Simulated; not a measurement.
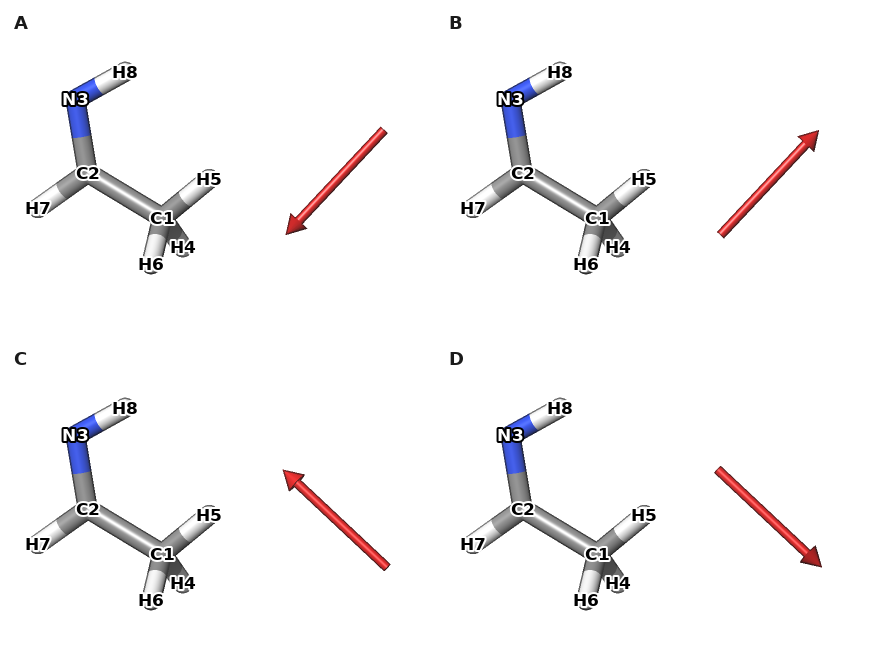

The same molecule four times, each with an arrow. The computed structure is the end point of a PBE0-D4/def2-TZVP optimisation. No frequency run is at hand to confirm it as a minimum. Level of theory: RKS PBE0-D4/def2-TZVP.

**Which arrow points along the dipole moment, from the negative to the positive end?**

D. The dipole moment is 2.55 D; it points from the side of N3 to the side of H4, H6 (the outermost atoms at the two ends).

Timing: the PBE0-D4/def2-TZVP run behind this (8 atoms in its input) took 11 s on 2 threads of Arm Neoverse V2. The host was shared, so the time is rough. The program was a development build.
